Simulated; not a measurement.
CeSb: single-point calculation

System: CeSb (2 atoms in the cell).
Method: DFT PBEsol+U, scalar-relativistic, plane waves, PAW, Ueff = 6 eV on Ce f, no spin polarisation.

It belongs to a series of runs on one base structure; here: no spin polarisation. Figures and captions count atoms from 1; the log counts them from 0 in places.

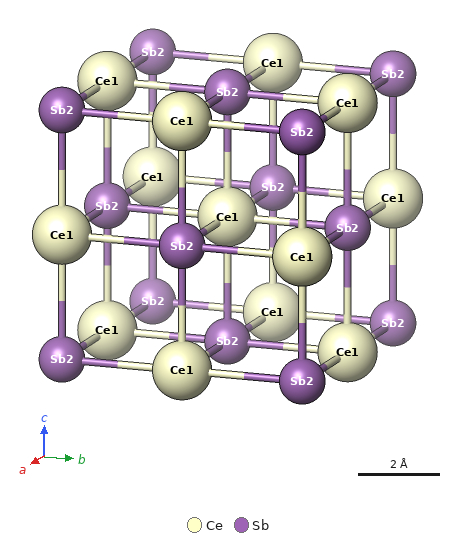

Fig. 1: The structure (ball-and-stick view of the cell 4 times as large as that of the calculation, set on its symmetry axes, seen slightly off an axis; atoms are numbered from 1 in the order of the input). An atom can appear more than once, as a periodic image. Near neighbours in the periodic cell (some may lie outside the picture): Ce has 6 Sb at 3.20 Å; Sb has 6 Ce at 3.20 Å.

Input
```yaml
crystal:
  lattice:
    - [0.0, 3.1994986194, 3.1994986194]
    - [3.1994986194, 0.0, 3.1994986194]
    - [3.1994986194, 3.1994986194, 0.0]
  atoms:
    - { symbol: Ce, position: [0.5, 0.5, 0.5] }
    - { symbol: Sb, position: [0.0, 0.0, 0.0] }
basis:
  ecutwfc: 420
  ecutrho_ratio: 4
kpoints:
  mp_grid: { grid: [8, 8, 8] }
hamiltonian:
  xc: pbesol
  hubbard: { sites: [{ species: Ce, l: f, u_eff: 6.0 }] }
scf:
  occupations: { method: gaussian, width: 0.05 }
output:
  forces: true
  stress: true
  eigenvalues: true
  populations: true
  hubbard: { sites: [{ species: Ce, l: f }] }
```

Hardware: 4 threads of Arm Neoverse V1, 24 GiB of memory available, shared host.

Launch command:
```bash
dft run input.yaml --threads 4 --pin off --max-ram 9216MiB --backend cpu --events-out ev --progress --plain --runs-dir out
```

The program's output
```
Ce: projections on atomic orbitals take those of the free atom [Kr 4d10] 4f1 5s2 5p6 5d1 6s2, of charge +0.00 (hamiltonian.pseudopotentials.projection_atoms); the dataset's partial waves leave at most 1.4e-5 of an orbital's norm unspanned inside its sphere
Sb: projections on atomic orbitals take those of the free atom [Kr] 4d10 5s2 5p3, of charge +0.00 (hamiltonian.pseudopotentials.projection_atoms); the dataset's partial waves leave at most 3.6e-6 of an orbital's norm unspanned inside its sphere
band count auto-derived: 24, from the close of a first SCF at 18 (N_el = 27.0; filled up to band 14; 18 by the electrons, moments and atoms)
Engine: dft, aarch64-unknown-linux-gnu
Pseudopotentials: kind: paw
Pseudopotential: Ce, paw, valence charge 12, recommended cutoff 420 eV (normal), Ce.paw
Pseudopotential: Sb, paw, valence charge 15, recommended cutoff 420 eV (normal), Sb.paw
Functional definition: PBEsol
  exchange = pbesol_x
  correlation = pbesol_c
Crystal: 2 atoms, lattice volume = 65.505 Å³
Basis set: ecut = 420 eV, 1243 PW (Γ), exchange–correlation on 64×64×64 points (8 copies of the dense FFT grid, shifted against one another)
Bands: 18, of which v1, the nominal top of the filled ones, is band 14 counted from 1 (13 counted from 0)
Symmetry: 48 space group operations
Space group: Fm-3m (ITA 225), of the structure as read, at distance tolerance 4.0e-5 Å
k-points: 29 of 512
Non-local potential: Ce, projectors of the file, l = 0: 3, l = 1: 2, l = 2: 2, l = 3: 3
Non-local potential: Sb, projectors of the file, l = 0: 2, l = 1: 2, l = 2: 2, l = 3: 2
PAW form: soft (Blöchl's): semilocal exchange-correlation on the pseudo side does not see the compensation charge
PAW frozen core: Ce, regenerated for the run's functional, and the local potential with it (the file was generated under x = pbe(κ = 0.804, μ = 0.2195149727645171), c = pbe(β = 0.06672455060314922))
PAW frozen core: Sb, regenerated for the run's functional, and the local potential with it (the file was generated under x = pbe(κ = 0.804, μ = 0.2195149727645171), c = pbe(β = 0.06672455060314922))
PAW one-centre angular grid: Ce, 590 points (default); XC on 64 Gauss nodes
PAW one-centre angular grid: Sb, 590 points (default); XC on 64 Gauss nodes
Initial density: superposition of atomic densities (chi_scale 0.1, normalization cell, long waves kept (reshape's long-wave potential 0.00 eV rms))
Initial wavefunctions: pseudopotential atomic-orbital guess
Functional: x = pbesol(κ = 0.804, μ = 0.12345679012345678), c = pbesol(β = 0.046)
SCF iter   1: F=—  HF=-12896.888407 eV  |F-HF|=—  |Δ(HF+E_count)|=         —  Δρ=1.66e-1  dr2=1.12e1  ethr=3.10e-3  ⟨swp⟩=6.0  Hψ=2801  notcnv=0
preconditioner: auto → none  [insulator: Δε(μ)=0.081 eV  Ē_g=6.361 eV  σ=0.050 eV  W_gap=0.75  n_scr=14 (ndim 8)  ℏωp=13.8 eV  f_vac=0.001  D(μ)=1.32/eV (n_scr^D=8)  ε∞_Penn≈5.7]
SCF iter   2: F=—  HF=-12896.099811 eV  |F-HF|=—  |Δ(HF+E_count)|=   7.89e-1  Δρ=3.77e-1  dr2=1.17e2  ethr=3.10e-3  ⟨swp⟩=10.9  Hψ=3174  notcnv=0  defer=6  recentre
SCF iter   3: F=—  HF=-12895.195246 eV  |F-HF|=—  |Δ(HF+E_count)|=   9.05e-1  Δρ=1.33e-1  dr2=8.13e0  ethr=3.10e-3  ⟨swp⟩=4.4  Hψ=1839  notcnv=0
SCF iter   4: F=—  HF=-12893.530099 eV  |F-HF|=—  |Δ(HF+E_count)|=    1.67e0  Δρ=1.03e-1  dr2=4.62e0  ethr=3.10e-3  ⟨swp⟩=5.7  Hψ=1644  notcnv=0  defer=13
SCF iter   5: F=—  HF=-12892.544702 eV  |F-HF|=—  |Δ(HF+E_count)|=   9.85e-1  Δρ=6.26e-2  dr2=1.92e0  ethr=3.10e-3  ⟨swp⟩=6.2  Hψ=1980  notcnv=0  defer=9
SCF iter   6: F=—  HF=-12892.800036 eV  |F-HF|=—  |Δ(HF+E_count)|=   2.55e-1  Δρ=9.56e-2  dr2=6.31e0  ethr=3.10e-3  ⟨swp⟩=6.2  Hψ=2144  notcnv=0  defer=4  recentre
SCF iter   7: F=—  HF=-12893.126862 eV  |F-HF|=—  |Δ(HF+E_count)|=   3.27e-1  Δρ=1.23e-1  dr2=1.07e1  ethr=3.10e-3  ⟨swp⟩=2.8  Hψ=820  notcnv=0
SCF iter   8: F=—  HF=-12892.374657 eV  |F-HF|=—  |Δ(HF+E_count)|=   7.52e-1  Δρ=6.17e-2  dr2=2.72e0  ethr=3.10e-3  ⟨swp⟩=6.7  Hψ=1844  notcnv=0  defer=4
SCF iter   9: F=—  HF=-12892.246640 eV  |F-HF|=—  |Δ(HF+E_count)|=   1.28e-1  Δρ=1.31e-2  dr2=1.30e-1  ethr=3.10e-3  ⟨swp⟩=3.7  Hψ=882  notcnv=0  defer=2
SCF iter  10: F=—  HF=-12892.277289 eV  |F-HF|=—  |Δ(HF+E_count)|=   3.06e-2  Δρ=1.51e-3  dr2=1.22e-3  ethr=4.81e-4  ⟨swp⟩=5.2  Hψ=1002  notcnv=0  defer=8
SCF iter  11: F=—  HF=-12892.277375 eV  |F-HF|=—  |Δ(HF+E_count)|=   8.63e-5  Δρ=4.92e-4  dr2=2.45e-4  ethr=4.50e-6  ⟨swp⟩=3.4  Hψ=1147  notcnv=0  defer=4
SCF iter  12: F=—  HF=-12892.277362 eV  |F-HF|=—  |Δ(HF+E_count)|=   1.33e-5  Δρ=4.79e-4  dr2=1.47e-4  ethr=9.06e-7  ⟨swp⟩=2.4  Hψ=724  notcnv=0  defer=3
SCF iter  13: F=—  HF=-12892.277345 eV  |F-HF|=—  |Δ(HF+E_count)|=   1.68e-5  Δρ=3.82e-5  dr2=1.01e-6  ethr=5.43e-7  ⟨swp⟩=2.3  Hψ=620  notcnv=0  defer=4
SCF iter  14: F=—  HF=-12892.277345 eV  |F-HF|=—  |Δ(HF+E_count)|=   4.70e-7  Δρ=2.08e-5  dr2=3.47e-7  ethr=3.73e-9  ⟨swp⟩=3.5  Hψ=1070  notcnv=0  defer=2
SCF iter  15: F=-12892.277345 eV  HF=-12892.277345 eV  |F-HF|=4.10e-9  |Δ(HF+E_count)|=   3.29e-8  Δρ=2.80e-6  dr2=4.01e-9  ethr=3.70e-10  ⟨swp⟩=9.5  Hψ=3369  notcnv=0
SCF 1, on 18 bands, converged in 15 iterations: F = -12892.277345 eV; the run's SCF on all bands comes behind
  greatest PAW one-centre occupation: 0.996 electrons in one spin orbital (limit 2), on the Sb atom at site 1 (counted from 0), in its partial waves of l = 2
The result of the SCF on 18 bands, without a stress, told ahead of the SCF on all bands, whose result is the run's:
SCF converged after 15 iterations
Free energy (F): -12892.277345 eV
Harris-Foulkes:  -12892.277345 eV  (|F-HF|=4.10e-9)
Internal energy: -12892.266626 eV  (E = F + TS)
E sigma→0 (E₀):  -12892.271985 eV
Entropy (-TS):   -0.010719 eV (-5.359 meV/atom)
Fermi energy:    10.941569 eV
--- Per-component energies (eV) ---
  E_band       = -207.059165
  E_kinetic    = 587.295859
  E_local      = -2096.634562  (includes V_loc(G=0)·N_el)
  E_nonlocal   = 305.344756
  E_hartree    = 900.585566
  E_xc         = -363.445416
  E_vxc        = -349.084340  (∫ρ·V_xc dr)
  E_hubbard    = 2.002084  (on-site DFT+U / exact-exchange correction)
  E_vhub       = 1.774775  (the Hubbard potential's part of the band-sum identity)
  E_paw        = -9883.030690  (= ΣΔE_a)
  E_vpaw       = -456.927009  (= ΣTr[D̂ρ^β])
  E_aug_tail   = -0.000002  (compensation charges beyond the density's cutoff)
  E_ewald      = -2344.942372
  E_core_change = 0.558153  (= ΣΔE_core)
  E_smearing   = -0.010719  (= −TS)
  E_closure    = 0.000000  (closes the sum)
  Σ components = -12892.277345   (vs F -12892.277345, Δ=0.00e0)
--- Forces (eV/Å), atoms counted from 1 ---
  atom   1  Ce     0.00000000    -0.00000000    -0.00000000
  atom   2  Sb    -0.00000000     0.00000000     0.00000000
  max |Σ_I F_I| component: 1.93e-29 eV/Å
--- Band table (eV; the first three rows and the last of 29) ---
  k-point 0: bands = ["-25.4421", "-17.4446", "-17.4446", "-17.4121", "-17.4121", "-17.4121", "-7.9349", "-7.9349", "-7.9349", "1.1049", "10.2512", "10.2512", "10.2512", "11.1533", "11.1533", "11.1533", "11.5293", "11.6900"]
  k-point 1: bands = ["-25.4401", "-17.4451", "-17.4451", "-17.4120", "-17.4118", "-17.4118", "-7.9734", "-7.9351", "-7.9351", "1.2689", "9.5662", "9.8319", "9.8319", "11.0135", "11.1692", "11.1692", "11.4461", "11.4461"]
  k-point 2: bands = ["-25.4353", "-17.4461", "-17.4461", "-17.4117", "-17.4111", "-17.4111", "-8.0639", "-7.9354", "-7.9354", "1.7000", "8.2774", "9.1127", "9.1127", "10.9765", "11.1011", "11.1011", "11.5599", "11.5648"]
  k-point 28: bands = ["-25.4257", "-17.4457", "-17.4399", "-17.4108", "-17.4108", "-17.4084", "-8.0684", "-8.0684", "-8.0134", "2.0541", "8.3473", "8.6259", "8.6259", "11.0003", "11.0003", "11.0760", "11.5575", "11.5575"]
Of that result alone: the search or the solves at the SCF's close seem to have found levels that the self-consistency loop had missed (the run counts 2). By its estimate they hold under 1e-12 electrons; where the run keeps them, the occupations were computed again with them
Bands: 24, of which v1, the nominal top of the filled ones, is band 14 counted from 1 (13 counted from 0)
Initial density: handed on by an earlier stage of this run
iter 1 solved again at ethr=2.41e-7 eV; its pass at ethr=3.10e-3 eV (dr2=6.50e-5 eV) is discarded
SCF iter   1: F=—  HF=-12892.277344 eV  |F-HF|=—  |Δ(HF+E_count)|=         —  Δρ=2.83e-6  dr2=2.73e-9  ethr=2.41e-7  ⟨swp⟩=3.0  Hψ=5054  notcnv=0
eigensolver tolerance schedule: the retry pair's looser diagonalisation over-reported the residual by 23779.81 of it (diagonalisation noise at an unbounded share of the residual, at the tolerance the schedule requests for it); recorded, not acted on — ethr = c·dr2/N_el stays at c = 1.0e-1
preconditioner: auto → Kerker (q_TF=auto, 2.354 Å⁻¹)  [metal: Δε(μ)=0.002 eV  Ē_g=4.764 eV  σ=0.050 eV  W_gap=0.02  n_scr=14 (ndim 8)  ℏωp=13.8 eV  f_vac=0.002  D(μ)=8.58/eV (n_scr^D=136)]
SCF iter   2: F=-12892.277345 eV  HF=-12892.277345 eV  |F-HF|=1.90e-9  |Δ(HF+E_count)|=   1.60e-7  Δρ=1.73e-6  dr2=2.28e-9  ethr=1.01e-11  ⟨swp⟩=7.7  Hψ=3479  notcnv=0
SCF 2 converged in 2 iterations: F = -12892.277345 eV  dr2 = 2.28e-9
```

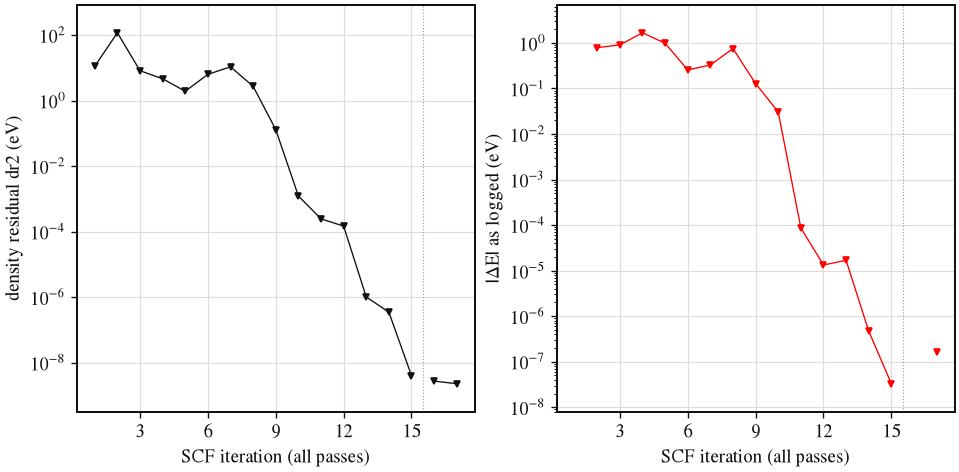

Fig. 2: Convergence of the self-consistent field: density residual dr2 and size of the energy change against the SCF iteration. The dotted line parts a first SCF on fewer bands from the closing SCF on all bands, which starts from the first one's density. The passes take 15 and 2 iterations.

```
SCF converged after 17 iterations (15 of them on 18 bands)
Free energy (F): -12892.277345 eV
Harris-Foulkes:  -12892.277345 eV  (|F-HF|=1.90e-9)
Internal energy: -12892.266627 eV  (E = F + TS)
E sigma→0 (E₀):  -12892.271986 eV
Entropy (-TS):   -0.010718 eV (-5.359 meV/atom)
Fermi energy:    10.941616 eV
--- Per-component energies (eV) ---
  E_band       = -207.059316
  E_kinetic    = 587.295740
  E_local      = -2096.632351  (includes V_loc(G=0)·N_el)
  E_nonlocal   = 305.342763
  E_hartree    = 900.585017
  E_xc         = -363.445594
  E_vxc        = -349.084579  (∫ρ·V_xc dr)
  E_hubbard    = 2.002008  (on-site DFT+U / exact-exchange correction)
  E_vhub       = 1.774693  (the Hubbard potential's part of the band-sum identity)
  E_paw        = -9883.029989  (= ΣΔE_a)
  E_vpaw       = -456.926222  (= ΣTr[D̂ρ^β])
  E_aug_tail   = -0.000002  (compensation charges beyond the density's cutoff)
  E_ewald      = -2344.942372
  E_core_change = 0.558153  (= ΣΔE_core)
  E_smearing   = -0.010718  (= −TS)
  E_closure    = 0.000000  (closes the sum)
  Σ components = -12892.277345   (vs F -12892.277345, Δ=0.00e0)
--- Forces (eV/Å), atoms counted from 1 ---
  atom   1  Ce     0.00000000    -0.00000000     0.00000000
  atom   2  Sb     0.00000000    -0.00000000    -0.00000000
  max |Σ_I F_I| component: 6.73e-29 eV/Å
--- Stress (GPa, compression-positive) ---
       -5.688072      -0.000000      -0.000000
       -0.000000      -5.688072      -0.000000
       -0.000000       0.000000      -5.688072
  P = ⅓ Tr σ = -5.6881 GPa (-56.881 kbar)
--- Band table (eV; the first three rows and the last of 29) ---
  k-point 0: bands = ["-25.4420", "-17.4447", "-17.4447", "-17.4121", "-17.4121", "-17.4121", "-7.9349", "-7.9349", "-7.9349", "1.1049", "10.2512", "10.2512", "10.2512", "11.1533", "11.1533", "11.1533", "11.5293", "11.6901", "11.6901", "11.6901", "11.7904", "11.7904", "12.1037", "12.1037"]
  k-point 1: bands = ["-25.4401", "-17.4451", "-17.4451", "-17.4120", "-17.4118", "-17.4118", "-7.9734", "-7.9350", "-7.9350", "1.2689", "9.5662", "9.8319", "9.8319", "11.0136", "11.1693", "11.1693", "11.4461", "11.4461", "11.5500", "11.6907", "11.7347", "11.7347", "12.1328", "13.2558"]
  k-point 2: bands = ["-25.4353", "-17.4461", "-17.4461", "-17.4118", "-17.4111", "-17.4111", "-8.0639", "-7.9353", "-7.9353", "1.7000", "8.2774", "9.1127", "9.1127", "10.9766", "11.1011", "11.1011", "11.5600", "11.5649", "11.5649", "11.6923", "12.0525", "12.0525", "12.3466", "14.8730"]
  k-point 28: bands = ["-25.4257", "-17.4457", "-17.4399", "-17.4108", "-17.4108", "-17.4084", "-8.0684", "-8.0684", "-8.0134", "2.0541", "8.3473", "8.6259", "8.6259", "11.0003", "11.0003", "11.0760", "11.5575", "11.5575", "11.6227", "11.6967", "12.7336", "12.7336", "13.6092", "13.7766"]
Occupation matrices written to [file]
--- Löwdin populations: 2 sites ---
  site symbol       q [e]
     0     Ce     11.8562
     1     Sb     15.1083
  spilling = 0.001314 (of n_electrons = 27.000000)
--- Occupation matrices: 1 shell (run DFT+U table (all-electron-ortho-atomic); ε = 1.26e-2) ---
  Ce0 f_4F: site group Oh (m-3m)
  Ce0 f_4F -      Tr n = 0.3716  λ = 0.006 0.010 0.010 0.010 0.112 0.112 0.112  [4× z(x2-y2) 0.25 (T2u 0.75) T2u(0.75) | 3× z3 0.33 (T1u 1.00) T1u(1.00)]
  Tr n, λ and their labels are of the run-group-symmetrised matrices; stabiliser: 96 of 96 elements of G0×{1,Θ} (closed), max defect 4.4e-16 at τ = 2.7e-3
```

File populations.tsv
```
# site	symbol	l	j	q
# orbitals = lowdin
# n_electrons = 27.000000
# spilling = 0.001314
# projection_atom_Ce: [Kr 4d10] 4f1 5s2 5p6 5d1 6s2
# projection_atom_Sb: [Kr] 4d10 5s2 5p3
0	Ce	0_5S	-	1.950744
0	Ce	0_6S	-	0.479790
0	Ce	1_5P	-	5.982108
0	Ce	2_5D	-	2.696148
0	Ce	3_4F	-	0.747402
1	Sb	0_5S	-	1.526564
1	Sb	1_5P	-	3.589296
1	Sb	2_4D	-	9.992458
```

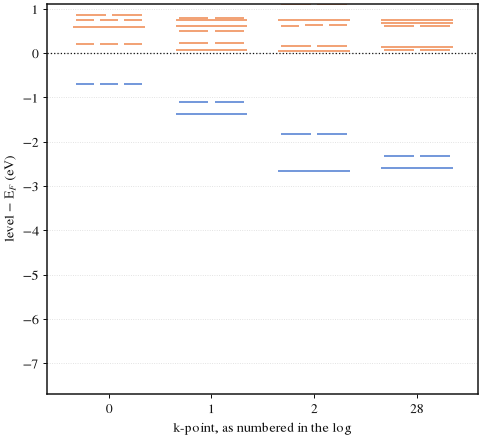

Fig. 3: Kohn–Sham levels near the Fermi level (dotted) at the few k-points that the log prints; levels within 0.02 eV of each other stand side by side. The system is metallic on the full mesh.

Results in brief

- outcome: converged
- space group (tolerance 0.01 Å): Fm-3m (225)
- electrons treated: 27
- free energy: −12892.2773 eV
- Fermi energy: 10.942 eV
- gap on the k-point mesh: none (metallic)
- pressure: −5.69 GPa
- largest force (length of the vector): under 0.001 eV/Å
- wall time: 3.9 s (CPU time 12 s)
- peak memory: 0.44 GiB

The f shell of Ce is treated without spin polarisation or localised f states, so volume, moduli and energies can differ much from those of the real material. DFT+U on an f shell has many self-consistent states, and spin–orbit coupling is left out here. The cell is under a tension of 5.7 GPa at this level, so it is not at its equilibrium volume.
